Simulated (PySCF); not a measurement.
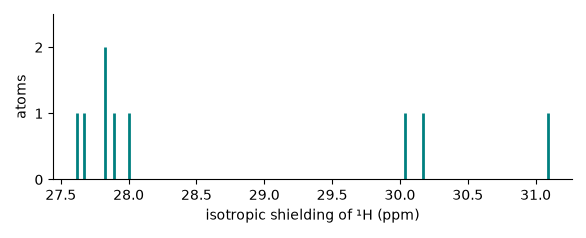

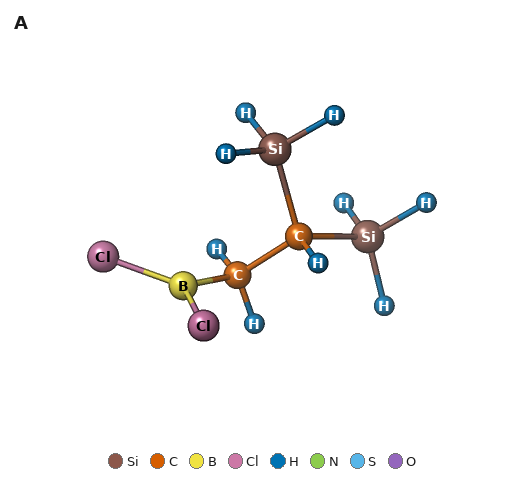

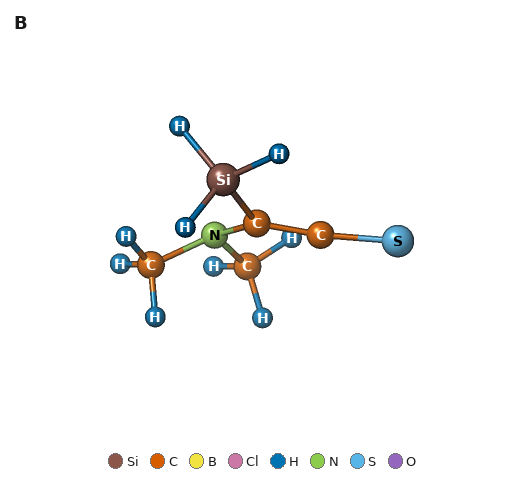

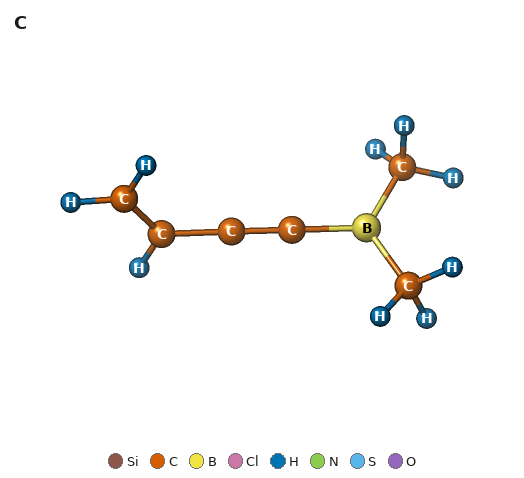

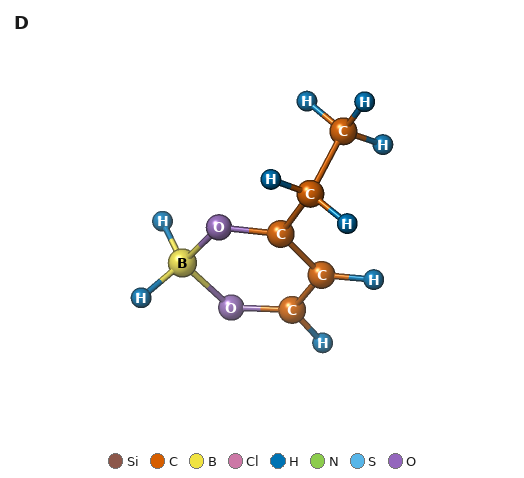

The sticks are computed shieldings of one of the molecules, for one fixed geometry (GFN2-xTB) with near-equal lines merged to their mean. Low shielding means a high chemical shift. Method: GIAO PBE0/pcSseg-1 NMR shielding, non-relativistic, gas phase (PySCF 2.14.0).

Which molecule gives this pattern?

A, `[SiH3]C([SiH3])CB(Cl)Cl`. Its 9 H atoms give lines at 27.62, 27.67, 27.82 (2 atoms), 27.89, 28.00, 30.04, 30.17, 31.09 ppm.

The geometry is semi-empirical. Around B, Si such bond lengths and angles can be off by a tenth of an ångström or more and by several degrees, and values that hang on the shape move with them.

Run times: 4 timed runs behind this (PBE0/pcSseg-1 NMR shielding; inputs of 16 to 17 atoms) took 46 s to 1.7 min of wall time each, on one thread of Intel Xeon at 2.5 GHz or Intel Xeon at 2.7 GHz. The hosts were shared with other jobs, which can slow a run.
